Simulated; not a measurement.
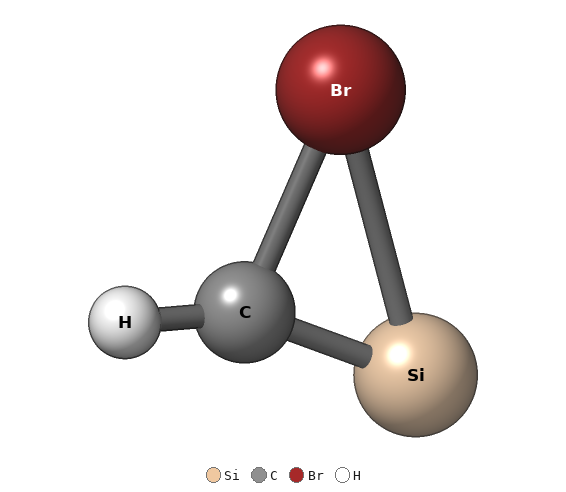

The geometry was computed by an optimisation with PBE0-D4/def2-TZVP. No frequency run is at hand to confirm it as a minimum. Level of theory: RKS PBE0-D4/def2-TZVPP.

Q: Estimate the HOMO energy (Kohn–Sham orbital).

A: −6.27 eV.

Q: Estimate the LUMO energy (Kohn–Sham orbital).

A: −2.05 eV.

Cost: a run of the PBE0-D4/def2-TZVPP calculation behind this (4 atoms in its input) took 2.5 s of wall time on 2 threads of Intel Xeon Platinum 8259CL. The host was shared, so the time is rough. The program was a development build.
